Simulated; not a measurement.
# C4, between Cu atomic chains under bias

Aim: the current at finite bias, with the potential solved under it.

Program: an electronic-structure code. Level of theory: DFT PBE, plane waves, PAW; relaxation of a junction, electrodes held but for their tips, in the first sound run; inputs show where later runs differ. Results are calculated unless marked as measured.

### Step 1. The structure

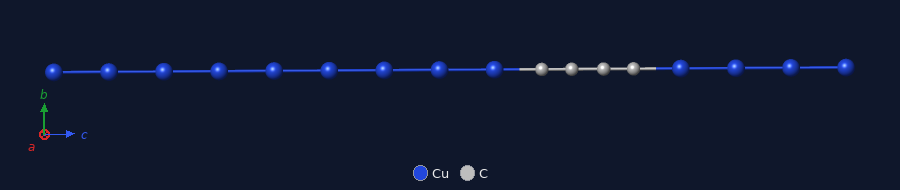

The cell as given, in part (copper blue, carbon light grey). Drawn is a stretch of 33 Å of the 86 Å that the atoms span along c, seen along the normal of the bc plane.

The cell holds 40 atoms: 36 Cu and 4 C. Cell: a = 6.000 Å, b = 6.000 Å, c = 99.982 Å, α = 90.0°, β = 90.0°, γ = 90.0°. Electrodes: Cu atomic chain; the apex atoms were set 7.782 Å apart. Regions: lower lead, 18 atoms (18 Cu); bridge, 4 atoms (4 C); upper lead, 18 atoms (18 Cu). Vacuum lies along a, b and c.

### Step 2. Relaxation of the scattering region

The bridge and the electrodes' tips relax, while 32 atoms stay at the lead's spacing, so that the ends still repeat as a lead. The cutoff is set under the files' recommended one to save time.

Contents of input.yaml:

```yaml
crystal:
  lattice:
    - [6.0, 0.0, 0.0]
    - [0.0, 6.0, 0.0]
    - [0.0, 0.0, 99.982]
  atoms:
    - { symbol: Cu, position: [0.5, 0.5, 0.0] }
    - { symbol: Cu, position: [0.5, 0.5, 0.023004141] }
    - { symbol: Cu, position: [0.5, 0.5, 0.046008281] }
    - { symbol: Cu, position: [0.5, 0.5, 0.069012422] }
    - { symbol: Cu, position: [0.5, 0.5, 0.092016563] }
    - { symbol: Cu, position: [0.5, 0.5, 0.115020704] }
    - { symbol: Cu, position: [0.5, 0.5, 0.138024844] }
    - { symbol: Cu, position: [0.5, 0.5, 0.161028985] }
    - { symbol: Cu, position: [0.5, 0.5, 0.184033126] }
    - { symbol: Cu, position: [0.5, 0.5, 0.207037267] }
    - { symbol: Cu, position: [0.5, 0.5, 0.230041407] }
    - { symbol: Cu, position: [0.5, 0.5, 0.253045548] }
    - { symbol: Cu, position: [0.5, 0.5, 0.276049689] }
    - { symbol: Cu, position: [0.5, 0.5, 0.29905383] }
    - { symbol: Cu, position: [0.5, 0.5, 0.32205797] }
    - { symbol: Cu, position: [0.5, 0.5, 0.345062111] }
    - { symbol: Cu, position: [0.5, 0.5, 0.368066252] }
    - { symbol: Cu, position: [0.5, 0.5, 0.391070393] }
    - { symbol: C, position: [0.5, 0.5, 0.41083395] }
    - { symbol: C, position: [0.5, 0.5, 0.423336201] }
    - { symbol: C, position: [0.5, 0.5, 0.436638595] }
    - { symbol: C, position: [0.5, 0.5, 0.449140845] }
    - { symbol: Cu, position: [0.5, 0.5, 0.468904403] }
    - { symbol: Cu, position: [0.5, 0.5, 0.491908544] }
    - { symbol: Cu, position: [0.5, 0.5, 0.514912684] }
    - { symbol: Cu, position: [0.5, 0.5, 0.537916825] }
    - { symbol: Cu, position: [0.5, 0.5, 0.560920966] }
    - { symbol: Cu, position: [0.5, 0.5, 0.583925107] }
    - { symbol: Cu, position: [0.5, 0.5, 0.606929247] }
    - { symbol: Cu, position: [0.5, 0.5, 0.629933388] }
    - { symbol: Cu, position: [0.5, 0.5, 0.652937529] }
    - { symbol: Cu, position: [0.5, 0.5, 0.67594167] }
    - { symbol: Cu, position: [0.5, 0.5, 0.69894581] }
    - { symbol: Cu, position: [0.5, 0.5, 0.721949951] }
    - { symbol: Cu, position: [0.5, 0.5, 0.744954092] }
    - { symbol: Cu, position: [0.5, 0.5, 0.767958232] }
    - { symbol: Cu, position: [0.5, 0.5, 0.790962373] }
    - { symbol: Cu, position: [0.5, 0.5, 0.813966514] }
    - { symbol: Cu, position: [0.5, 0.5, 0.836970655] }
    - { symbol: Cu, position: [0.5, 0.5, 0.859974795] }
kpoints:
  mp_grid: { grid: [1, 1, 1] }
scf:
  occupations: { method: fermi_dirac, width: 0.1 }
hamiltonian:
  xc: pbe
relax:
  constraints:
    - { sites: [0, 1, 2, 3, 4, 5, 6, 7, 8, 9, 10, 11, 12, 13, 14, 15, 24, 25, 26, 27, 28, 29, 30, 31, 32, 33, 34, 35, 36, 37, 38, 39] }
  f_tol: 0.07
  max_steps: 30
basis:
  ecutwfc: "340 eV"
```

Started as:

```bash
$ dft run input.yaml --threads 8 --pin off --max-ram 16384MiB --backend cpu --events-out ev --progress --plain --runs-dir out
```

Numbers of over 12 decimals in the logs are rounded to 6 here.

Output:

```text
Warning: basis.ecutwfc = 340 eV is below the records' recommended 420 eV, and the density's cutoff is lower with it unless basis.ecutrho_ratio is high enough to keep the records' density cutoff: compare with a run at a higher cutoff
Engine: dft, x86_64-unknown-linux-gnu
Pseudopotentials: kind: paw
Pseudopotential: Cu, paw, valence charge 19, recommended cutoff 420 eV (normal), Cu.paw
Pseudopotential: C, paw, valence charge 4, recommended cutoff 420 eV (normal), C.paw
Functional definition: PBE
  parameter kappa = 0.804
  parameter beta = 0.066725
  exchange = pbe_x(kappa = kappa, mu = beta*pi^2/3)
  correlation = pbe_c(beta = beta)
Crystal: 40 atoms, lattice volume = 3599.352 Å³
Basis set: ecut = 340 eV, 51025 PW (Γ), exchange–correlation on 80×80×1250 points (8 copies of the dense FFT grid, shifted against one another)
Bands: 420, of which v1, the nominal top of the filled ones, is band 350 counted from 1 (349 counted from 0)
Symmetry: 16 space group operations
Space group: P4/mmm (ITA 123), of the structure as read, at distance tolerance 1.5e-4 Å
k-points: 1
Non-local potential: Cu, projectors of the file, l = 0: 3, l = 1: 2, l = 2: 3, l = 3: 1
Non-local potential: C, projectors of the file, l = 0: 2, l = 1: 2, l = 2: 1
PAW form: soft (Blöchl's): semilocal exchange-correlation on the pseudo side does not see the compensation charge
PAW one-centre angular grid: Cu, 590 points (default); XC on 64 Gauss nodes
PAW one-centre angular grid: C, 110 points (default); XC on 64 Gauss nodes
Initial density: superposition of atomic densities (neutral atoms: chi_scale 0, normalization atom), corrected by the library's trained network
Initial wavefunctions: pseudopotential atomic-orbital guess
Functional: x = pbe(κ = 0.804, μ = 0.219515), c = pbe(β = 0.066725)
SCF iter   1: F=—  HF=-239435.744152 eV  |F-HF|=—  |Δ(HF+E_count)|=         —  Δρ=8.81e-3  dr2=3.07e1  ethr=1.77e-3  ⟨swp⟩=7.0  Hψ=1766  notcnv=0  defer=21
preconditioner: auto → LDOS  [insulator: Δε(μ)=0.347 eV  Ē_g=5.136 eV  σ=0.100 eV  W_gap=0.64  n_scr=482 (ndim 8)  ℏωp=12.6 eV  f_vac=0.692  D(μ)=55.64/eV (n_scr^D=316)  ε∞_Penn≈7.0  β→1.0]
SCF iter   2: F=—  HF=-239437.687215 eV  |F-HF|=—  |Δ(HF+E_count)|=    1.94e0  Δρ=2.03e-2  dr2=2.43e2  ethr=1.77e-3  ⟨swp⟩=3.0  Hψ=669  notcnv=0  defer=49  recentre
SCF iter   3: F=—  HF=-239435.483714 eV  |F-HF|=—  |Δ(HF+E_count)|=    2.20e0  Δρ=4.80e-3  dr2=1.86e1  ethr=1.77e-3  ⟨swp⟩=2.0  Hψ=701  notcnv=0  defer=31
SCF iter   4: F=—  HF=-239435.184014 eV  |F-HF|=—  |Δ(HF+E_count)|=   3.00e-1  Δρ=2.77e-3  dr2=4.49e0  ethr=1.77e-3  ⟨swp⟩=1.0  Hψ=483  notcnv=0  defer=36
SCF iter   5: F=—  HF=-239435.130225 eV  |F-HF|=—  |Δ(HF+E_count)|=   5.38e-2  Δρ=3.55e-3  dr2=3.58e0  ethr=6.42e-4  ⟨swp⟩=2.0  Hψ=369  notcnv=0  defer=53
SCF iter   6: F=—  HF=-239435.133121 eV  |F-HF|=—  |Δ(HF+E_count)|=   2.90e-3  Δρ=2.93e-3  dr2=2.13e0  ethr=5.12e-4  ⟨swp⟩=1.0  Hψ=483  notcnv=0  defer=53
SCF iter   7: F=—  HF=-239435.097621 eV  |F-HF|=—  |Δ(HF+E_count)|=   3.55e-2  Δρ=1.32e-3  dr2=6.14e-1  ethr=3.05e-4  ⟨swp⟩=1.0  Hψ=367  notcnv=0  defer=53
SCF iter   8: F=—  HF=-239435.106437 eV  |F-HF|=—  |Δ(HF+E_count)|=   8.82e-3  Δρ=7.61e-4  dr2=3.23e-2  ethr=8.77e-5  ⟨swp⟩=1.0  Hψ=367  notcnv=0  defer=53
SCF iter   9: F=—  HF=-239435.125069 eV  |F-HF|=—  |Δ(HF+E_count)|=   1.86e-2  Δρ=5.73e-4  dr2=4.44e-2  ethr=4.62e-6  ⟨swp⟩=2.0  Hψ=566  notcnv=0  defer=53
SCF iter  10: F=—  HF=-239435.126605 eV  |F-HF|=—  |Δ(HF+E_count)|=   1.54e-3  Δρ=3.44e-4  dr2=1.00e-2  ethr=4.62e-6  ⟨swp⟩=2.0  Hψ=573  notcnv=0  defer=53
SCF iter  11: F=—  HF=-239435.126276 eV  |F-HF|=—  |Δ(HF+E_count)|=   3.29e-4  Δρ=1.95e-4  dr2=1.94e-3  ethr=1.43e-6  ⟨swp⟩=1.0  Hψ=367  notcnv=0  defer=53
SCF iter  12: F=—  HF=-239435.128758 eV  |F-HF|=—  |Δ(HF+E_count)|=   2.48e-3  Δρ=1.37e-4  dr2=2.90e-3  ethr=2.78e-7  ⟨swp⟩=2.0  Hψ=573  notcnv=0  defer=53
SCF iter  13: F=—  HF=-239435.129125 eV  |F-HF|=—  |Δ(HF+E_count)|=   3.67e-4  Δρ=8.94e-5  dr2=5.56e-4  ethr=2.78e-7  ⟨swp⟩=2.0  Hψ=369  notcnv=0  defer=53
SCF iter  14: F=—  HF=-239435.129304 eV  |F-HF|=—  |Δ(HF+E_count)|=   1.79e-4  Δρ=3.87e-5  dr2=7.26e-5  ethr=7.94e-8  ⟨swp⟩=2.0  Hψ=566  notcnv=0  defer=53
SCF iter  15: F=-239435.129388 eV  HF=-239435.129354 eV  |F-HF|=3.44e-5  |Δ(HF+E_count)|=   5.00e-5  Δρ=2.56e-5  dr2=4.13e-5  ethr=1.04e-8  ⟨swp⟩=3.0  Hψ=972  notcnv=0
smearing: bands 349 to 350 share 2.866 electrons (they would hold 2.000 with every lower band full and every higher one empty; bands counted from 0; each is filled to between 0.7166 and 0.7166 of a full level; at each k-point the levels lie within 4.1e-11 eV, against a smearing width of 0.1000 eV). The entropy term TS of this state is 1.8448 eV
SCF 1 converged in 15 iterations: F = -239435.129388 eV  dr2 = 4.13e-5
  greatest PAW one-centre occupation: 1.000 electrons in one spin orbital (limit 2), on the Cu atom at site 0 (counted from 0), in its partial waves of l = 0
relax step   1: F+E_penalty+E_count = -239435.12938838 eV  Δ(F+E_penalty+E_count) = +0.000e0 eV  max|allowed force component| = 2.066e0 eV/Å  Δτ_max = 0.0000 Å  (15 SCF iters, dr2 threshold 1.00e-4 eV, accepted)
Initial density: handed on by an earlier stage of this run
Initial wavefunctions: those handed on with the density
iter 1 solved again at ethr=6.91e-4 eV; its pass at ethr=3.10e-3 eV (dr2=4.84e0 eV) is discarded
SCF iter   1: F=—  HF=-239435.387716 eV  |F-HF|=—  |Δ(HF+E_count)|=         —  Δρ=3.25e-3  dr2=4.52e0  ethr=6.91e-4  ⟨swp⟩=1.0  Hψ=1064  notcnv=0  defer=53
preconditioner: auto → LDOS  [insulator: Δε(μ)=0.347 eV  Ē_g=5.252 eV  σ=0.100 eV  W_gap=0.53  n_scr=482 (ndim 8)  ℏωp=12.6 eV  f_vac=0.686  D(μ)=48.05/eV (n_scr^D=256)  ε∞_Penn≈6.7  β→1.0]
SCF iter   2: F=—  HF=-239435.305437 eV  |F-HF|=—  |Δ(HF+E_count)|=   8.23e-2  Δρ=7.57e-4  dr2=8.47e-2  ethr=6.46e-4  ⟨swp⟩=2.0  Hψ=369  notcnv=0  defer=53
SCF iter   3: F=—  HF=-239435.370040 eV  |F-HF|=—  |Δ(HF+E_count)|=   6.46e-2  Δρ=2.07e-3  dr2=3.30e-1  ethr=1.21e-5  ⟨swp⟩=2.0  Hψ=734  notcnv=0  defer=53
SCF iter   4: F=—  HF=-239435.361280 eV  |F-HF|=—  |Δ(HF+E_count)|=   8.76e-3  Δρ=6.10e-4  dr2=1.93e-2  ethr=1.21e-5  ⟨swp⟩=2.0  Hψ=771  notcnv=0  defer=53
SCF iter   5: F=—  HF=-239435.361690 eV  |F-HF|=—  |Δ(HF+E_count)|=   4.10e-4  Δρ=3.78e-4  dr2=6.54e-3  ethr=2.76e-6  ⟨swp⟩=2.0  Hψ=702  notcnv=0  defer=53
SCF iter   6: F=—  HF=-239435.363289 eV  |F-HF|=—  |Δ(HF+E_count)|=   1.60e-3  Δρ=3.49e-4  dr2=4.53e-3  ethr=9.35e-7  ⟨swp⟩=2.0  Hψ=573  notcnv=0  defer=53
SCF iter   7: F=—  HF=-239435.364713 eV  |F-HF|=—  |Δ(HF+E_count)|=   1.42e-3  Δρ=2.55e-4  dr2=5.91e-3  ethr=6.47e-7  ⟨swp⟩=2.0  Hψ=573  notcnv=0  defer=53
[...]
SCF iter   4: F=—  HF=-239435.502079 eV  |F-HF|=—  |Δ(HF+E_count)|=   7.03e-4  Δρ=1.90e-4  dr2=1.65e-3  ethr=4.45e-7  ⟨swp⟩=2.0  Hψ=720  notcnv=0  defer=53
SCF iter   5: F=—  HF=-239435.502302 eV  |F-HF|=—  |Δ(HF+E_count)|=   2.23e-4  Δρ=1.47e-4  dr2=1.00e-3  ethr=2.35e-7  ⟨swp⟩=2.0  Hψ=573  notcnv=0  defer=53
SCF iter   6: F=—  HF=-239435.502439 eV  |F-HF|=—  |Δ(HF+E_count)|=   1.37e-4  Δρ=6.20e-5  dr2=1.13e-4  ethr=1.43e-7  ⟨swp⟩=2.0  Hψ=584  notcnv=0  defer=53
SCF iter   7: F=—  HF=-239435.502440 eV  |F-HF|=—  |Δ(HF+E_count)|=   1.02e-6  Δρ=2.52e-5  dr2=3.96e-5  ethr=1.61e-8  ⟨swp⟩=2.0  Hψ=634  notcnv=0  defer=53
SCF iter   8: F=—  HF=-239435.502049 eV  |F-HF|=—  |Δ(HF+E_count)|=   3.90e-4  Δρ=1.45e-5  dr2=2.25e-5  ethr=5.66e-9  ⟨swp⟩=2.0  Hψ=507  notcnv=0  defer=53
SCF iter   9: F=—  HF=-239435.502060 eV  |F-HF|=—  |Δ(HF+E_count)|=   1.02e-5  Δρ=8.49e-6  dr2=6.43e-6  ethr=3.21e-9  ⟨swp⟩=2.0  Hψ=509  notcnv=0  defer=53
SCF iter  10: F=—  HF=-239435.502061 eV  |F-HF|=—  |Δ(HF+E_count)|=   1.01e-6  Δρ=3.70e-6  dr2=4.99e-7  ethr=9.18e-10  ⟨swp⟩=2.0  Hψ=507  notcnv=0  defer=53
SCF iter  11: F=—  HF=-239435.502061 eV  |F-HF|=—  |Δ(HF+E_count)|=   6.61e-7  Δρ=2.09e-6  dr2=4.69e-7  ethr=7.13e-11  ⟨swp⟩=2.0  Hψ=518  notcnv=0  defer=53
SCF iter  12: F=—  HF=-239435.502062 eV  |F-HF|=—  |Δ(HF+E_count)|=   2.12e-7  Δρ=1.63e-6  dr2=2.06e-7  ethr=6.69e-11  ⟨swp⟩=2.0  Hψ=507  notcnv=0  defer=53
SCF iter  13: F=-239435.502062 eV  HF=-239435.502062 eV  |F-HF|=1.36e-8  |Δ(HF+E_count)|=   1.11e-7  Δρ=6.67e-7  dr2=2.62e-8  ethr=1.43e-11  ⟨swp⟩=3.0  Hψ=971  notcnv=0
smearing: bands 349 to 350 share 2.917 electrons (they would hold 2.000 with every lower band full and every higher one empty; bands counted from 0; each is filled to between 0.7292 and 0.7292 of a full level; at each k-point the levels lie within 3.5e-12 eV, against a smearing width of 0.1000 eV). The entropy term TS of this state is 1.8370 eV
SCF 6 converged in 13 iterations: F = -239435.502062 eV  dr2 = 2.62e-8
relax step   6: F+E_penalty+E_count = -239435.50206168 eV  Δ(F+E_penalty+E_count) = -3.053e-3 eV  max|allowed force component| = 5.205e-2 eV/Å  Δτ_max = 0.0143 Å  (13 SCF iters, accepted)
SCF converged after 13 iterations
Free energy (F): -239435.502062 eV
Harris-Foulkes:  -239435.502062 eV  (|F-HF|=1.36e-8)
Internal energy: -239433.665018 eV  (E = F + TS)
E sigma→0 (E₀):  -239434.583540 eV
Entropy (-TS):   -1.837043 eV (-45.926 meV/atom)
Fermi energy:    -2.631098 eV
--- Per-component energies (eV) ---
  E_band       = -25055.012544
  E_kinetic    = 11118.699287
  E_local      = -516964.197051  (includes V_loc(G=0)·N_el)
  E_nonlocal   = 14633.232086
  E_hartree    = 243738.042944
  E_xc         = -3269.444574
  E_vxc        = -4193.670799  (∫ρ·V_xc dr)
  E_paw        = -60700.985903  (= ΣΔE_a)
  E_vpaw       = -17125.188767  (= ΣTr[D̂ρ^β])
  E_aug_tail   = 0.022730  (compensation charges beyond the density's cutoff)
  E_ewald      = 72010.965462
  E_smearing   = -1.837043  (= −TS)
  E_closure    = 0.000000  (closes the sum)
  Σ components = -239435.502062   (vs F -239435.502062, Δ=0.00e0)
--- Forces (eV/Å), atoms counted from 1 ---
  atom   1  Cu     0.00000000     0.00000000     0.23171998
  atom   2  Cu    -0.00000000     0.00000000    -0.38079067
  atom   3  Cu     0.00000000     0.00000000     0.11847479
  atom   4  Cu    -0.00000000     0.00000000    -0.04817037
  atom   5  Cu     0.00000000     0.00000000     0.00955763
  atom   6  Cu    -0.00000000    -0.00000000     0.00992375
  atom   7  Cu    -0.00000000     0.00000000    -0.01710066
  atom   8  Cu     0.00000000    -0.00000000     0.01689772
  atom   9  Cu     0.00000000     0.00000000    -0.01105950
  atom  10  Cu     0.00000000    -0.00000000     0.00108966
  atom  11  Cu     0.00000000     0.00000000     0.01147516
  atom  12  Cu    -0.00000000     0.00000000    -0.02645073
  atom  13  Cu    -0.00000000     0.00000000     0.04435054
  atom  14  Cu     0.00000000     0.00000000    -0.05988229
  atom  15  Cu    -0.00000000     0.00000000     0.07993642
  atom  16  Cu    -0.00000000     0.00000000     0.21339705
  atom  17  Cu     0.00000000     0.00000000    -0.01779025
  atom  18  Cu    -0.00000000     0.00000000     0.00618898
  atom  19  C     -0.00000000     0.00000000     0.05204799
  atom  20  C      0.00000000     0.00000000    -0.03587761
  atom  21  C      0.00000000     0.00000000     0.03587761
  atom  22  C     -0.00000000     0.00000000    -0.05204799
  atom  23  Cu    -0.00000000     0.00000000    -0.00618898
  atom  24  Cu     0.00000000     0.00000000     0.01779025
  atom  25  Cu    -0.00000000     0.00000000    -0.21339705
  atom  26  Cu    -0.00000000     0.00000000    -0.07993642
  atom  27  Cu     0.00000000    -0.00000000     0.05988229
  atom  28  Cu    -0.00000000     0.00000000    -0.04435054
  atom  29  Cu    -0.00000000     0.00000000     0.02645073
  atom  30  Cu     0.00000000     0.00000000    -0.01147516
  atom  31  Cu     0.00000000    -0.00000000    -0.00108966
  atom  32  Cu     0.00000000     0.00000000     0.01105950
  atom  33  Cu     0.00000000    -0.00000000    -0.01689772
  atom  34  Cu    -0.00000000     0.00000000     0.01710066
  atom  35  Cu    -0.00000000     0.00000000    -0.00992375
  atom  36  Cu     0.00000000     0.00000000    -0.00955763
  atom  37  Cu    -0.00000000     0.00000000     0.04817037
  atom  38  Cu    -0.00000000     0.00000000    -0.11847479
  atom  39  Cu    -0.00000000     0.00000000     0.38079067
  atom  40  Cu     0.00000000     0.00000000    -0.23171998
  max |Σ_I F_I| component: 2.78e-17 eV/Å
--- Relaxed structure (6 steps of the walk, 5 accepted, 0 SCFs on fresh bases) ---
  F+E_penalty+E_count = -239435.50206168 eV   max|allowed force component| = 5.205e-2 eV/Å
  atoms:
    - { symbol: Cu, position: [0.5, 0.5, 2.250000244279071e-10] }
    - { symbol: Cu, position: [0.5, 0.5, 0.023004140725] }
    - { symbol: Cu, position: [0.5, 0.5, 0.046008] }
    - { symbol: Cu, position: [0.5, 0.5, 0.069012] }
    - { symbol: Cu, position: [0.5, 0.5, 0.092017] }
    - { symbol: Cu, position: [0.5, 0.5, 0.115021] }
    - { symbol: Cu, position: [0.5, 0.5, 0.138024844225] }
    - { symbol: Cu, position: [0.5, 0.5, 0.161029] }
    - { symbol: Cu, position: [0.5, 0.5, 0.184033125725] }
    - { symbol: Cu, position: [0.5, 0.5, 0.207037266725] }
    - { symbol: Cu, position: [0.5, 0.5, 0.230041] }
    - { symbol: Cu, position: [0.5, 0.5, 0.253045548225] }
    - { symbol: Cu, position: [0.5, 0.5, 0.276049688725] }
    - { symbol: Cu, position: [0.5, 0.5, 0.299054] }
    - { symbol: Cu, position: [0.5, 0.5, 0.322057970225] }
    - { symbol: Cu, position: [0.5, 0.5, 0.345062] }
    - { symbol: Cu, position: [0.5, 0.5, 0.368771] }
    - { symbol: Cu, position: [0.5, 0.5, 0.392633] }
    - { symbol: C, position: [0.5, 0.5, 0.410731] }
    - { symbol: C, position: [0.5, 0.5, 0.423309] }
    - { symbol: C, position: [0.5, 0.5, 0.436666] }
    - { symbol: C, position: [0.5, 0.5, 0.449243] }
    - { symbol: Cu, position: [0.5, 0.5, 0.467342] }
    - { symbol: Cu, position: [0.5, 0.5, 0.491204] }
    - { symbol: Cu, position: [0.5, 0.5, 0.514912684225] }
    - { symbol: Cu, position: [0.5, 0.5, 0.537917] }
    - { symbol: Cu, position: [0.5, 0.5, 0.560920965725] }
    - { symbol: Cu, position: [0.5, 0.5, 0.583925106725] }
    - { symbol: Cu, position: [0.5, 0.5, 0.606929247225] }
    - { symbol: Cu, position: [0.5, 0.5, 0.629933388225] }
    - { symbol: Cu, position: [0.5, 0.5, 0.652937528725] }
    - { symbol: Cu, position: [0.5, 0.5, 0.675941669725] }
    - { symbol: Cu, position: [0.5, 0.5, 0.698945810225] }
    - { symbol: Cu, position: [0.5, 0.5, 0.721949951225] }
    - { symbol: Cu, position: [0.5, 0.5, 0.744954] }
    - { symbol: Cu, position: [0.5, 0.5, 0.767958232225] }
    - { symbol: Cu, position: [0.5, 0.5, 0.790962] }
    - { symbol: Cu, position: [0.5, 0.5, 0.813966514225] }
    - { symbol: Cu, position: [0.5, 0.5, 0.836970654725] }
    - { symbol: Cu, position: [0.5, 0.5, 0.859974795225] }
```

The job ended after 2.6 min (8 threads of Intel Xeon at 2.70GHz, shared host; peak memory 3.3 GiB).

The steps of the relaxation:

| step | energy less that of the first step (eV) | largest force component (eV/Å) |
| --- | --- | --- |
| 1 | 0.0000 | 2.0656 |
| 2 | -0.2353 | 1.3479 |
| 3 | -0.3514 | 0.6303 |
| 4 | -0.2568 | 4.3624 |
| 5 | -0.3696 | 0.1796 |
| 6 | -0.3727 | 0.0520 |

Relaxation step 4 was tried and not accepted.

The run keeps the 16 symmetry operations that it works with, so distortions that break them were not tested.

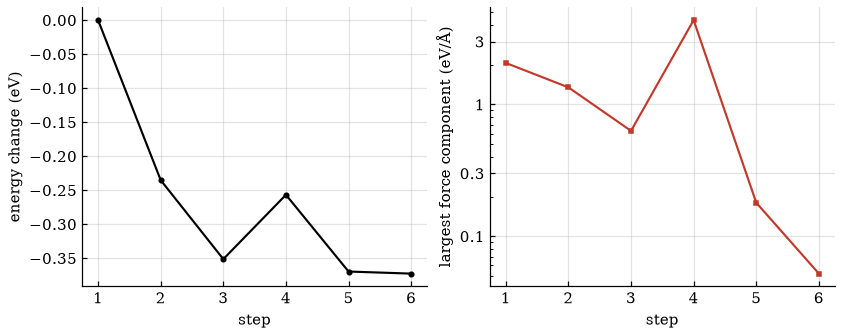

Energy and largest force along the relaxation.

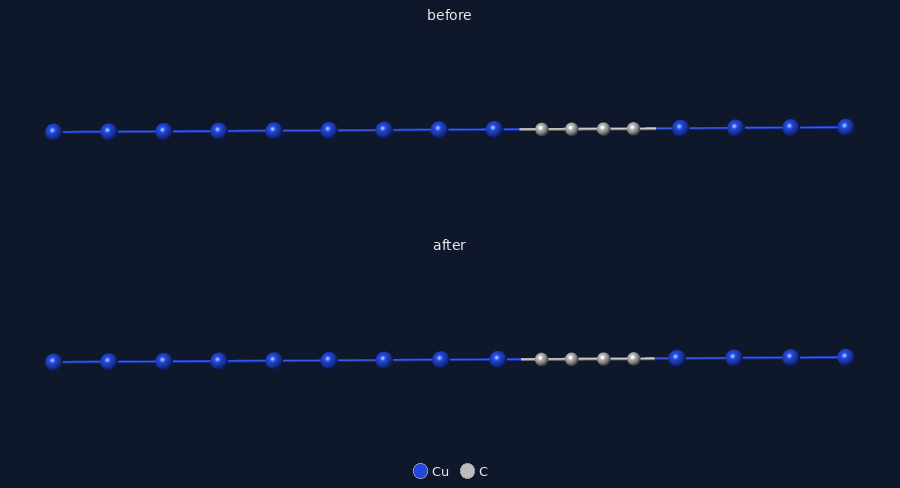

Before and after, at one scale. Drawn is a stretch of 33 Å of the 86 Å that the atoms span along c, seen along the normal of the bc plane.

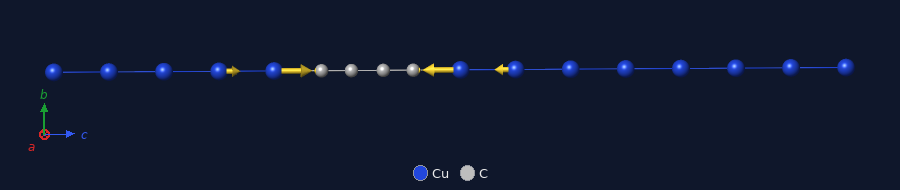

Displacements in the relaxation, exaggerated; the longest in the cell stands for 0.16 Å. Drawn is a stretch of 33 Å of the 86 Å that the atoms span along c, seen along the normal of the bc plane.

The atoms that moved most (Å):

| atom | dx | dy | dz | length |
| --- | --- | --- | --- | --- |
| Cu23 | 0.000 | 0.000 | -0.156 | 0.156 |
| Cu18 | 0.000 | 0.000 | 0.156 | 0.156 |
| Cu24 | 0.000 | 0.000 | -0.070 | 0.070 |
| Cu17 | 0.000 | 0.000 | 0.070 | 0.070 |
| C22 | 0.000 | 0.000 | 0.010 | 0.010 |
| C19 | 0.000 | 0.000 | -0.010 | 0.010 |

This step gave:

```
energy at zero smearing : -239434.5835 eV
```

The largest force component on a free atom ends at 0.052 eV/Å, under the limit of 0.07. The apex atoms end 7.47 Å apart, and their nearest bridge atoms lie at 1.81 Å (Cu–C) and 1.81 Å (Cu–C).

[end of part 1 of 3]

[Logs are printed without paths, hosts, clocks, repeated set-up lines and the standing remarks that a program may print on its own settings, such as how far it seeks lower states.]

[Hosts, paths, dates, database ids (printed as entryN), source tags and the programs' standing remarks are cut or masked in the printed files.]
